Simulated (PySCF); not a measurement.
## Electronic structure of C₄H₈OPSi (doublet) in real space

```yaml
atoms:
  - { symbol: P, position_ang: [3.0071, -0.3271, -0.0643] }
  - { symbol: Si, position_ang: [0.9132, 0.2253, -0.5985] }
  - { symbol: C, position_ang: [-0.3720, -1.0151, 0.0684] }
  - { symbol: C, position_ang: [-1.7221, -0.3266, 0.2402] }
  - { symbol: C, position_ang: [-1.6294, 1.0195, 0.9560] }
  - { symbol: C, position_ang: [-0.5555, 1.7553, 0.9001] }
  - { symbol: O, position_ang: [0.6075, 1.5661, 0.3220] }
  - { symbol: H, position_ang: [3.1635, -1.1717, -1.1477] }
  - { symbol: H, position_ang: [3.5721, 0.7438, -0.7318] }
  - { symbol: H, position_ang: [0.6193, 0.5823, -1.9950] }
  - { symbol: H, position_ang: [-0.0332, -1.3822, 1.0404] }
  - { symbol: H, position_ang: [-0.4937, -1.8850, -0.5760] }
  - { symbol: H, position_ang: [-2.1786, -0.1579, -0.7401] }
  - { symbol: H, position_ang: [-2.3956, -0.9640, 0.8177] }
  - { symbol: H, position_ang: [-2.5069, 1.3453, 1.4867] }
```

Geometry: GFN2-xTB.

These are results of UKS B3LYP, pcH-1 on C H O P Si, non-relativistic, mean-field spin-orbit, GIAO in PySCF, not measurements.

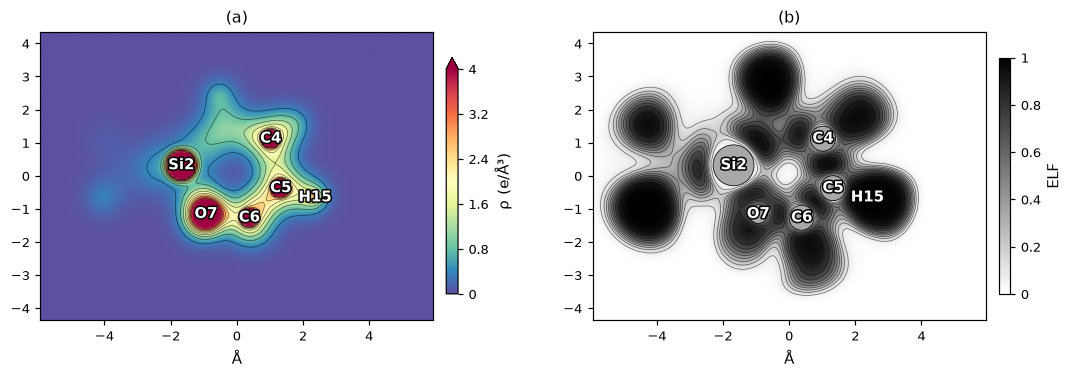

Figure 1. (a) total electron density; (b) electron localisation function on the plane of atoms C6, C5 and H15. Grey discs cover the atomic cores in the ELF map.

Question: Interpret the plot.

Answer: The plane passes through Si, C, O and H nuclei. C–C (1.30 Å): the density is about 2.4 e/Å³ at the midpoint; the ELF peaks at about 0.90 between the atoms (a short, multiple covalent bond). C–O (1.31 Å): ρ is about 2.5 e/Å³ halfway; the ELF peaks at about 0.85 between the atoms, as expected for a polar covalent bond. Si–O (1.65 Å): ρ at the midpoint is about 1.1 e/Å³; the ELF peaks at about 0.85 between the atoms; a shared but strongly polarised pair. C–H (1.08 Å): ρ is about 2 e/Å³ halfway; the ELF climbs to about 1 towards the hydrogen, as it does in any bond to H (an ordinary covalent bond to hydrogen). The ELF also peaks beside C6 and O7, away from the bonds: non-bonding electrons, paired or unpaired.

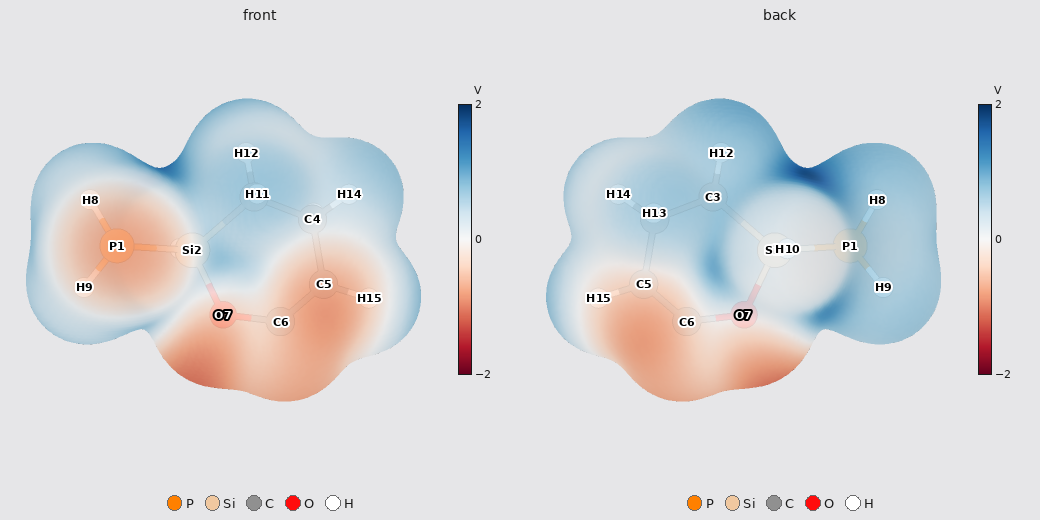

Figure 2. The molecular electrostatic potential painted on the density surface at 0.002 e/bohr³, seen from the front and from behind; red is negative and blue positive.

Question: Which sites attract a positive test charge, and which a negative one?

Answer: A positive charge is drawn to the negative regions and a negative charge to the positive ones. The most negative region (about −1.0 V, or −23 kcal/mol for a unit charge) lies over O7, the most positive (about +1.7 V, or +39 kcal/mol for a unit charge) over Si2. O7 is a likely acceptor of a hydrogen bond.

Timing: the PySCF run behind this (15 atoms in its input) took 78 s of wall time on one thread of Arm Neoverse V2, with a peak memory of 1.1 GiB. The host was shared with other jobs.
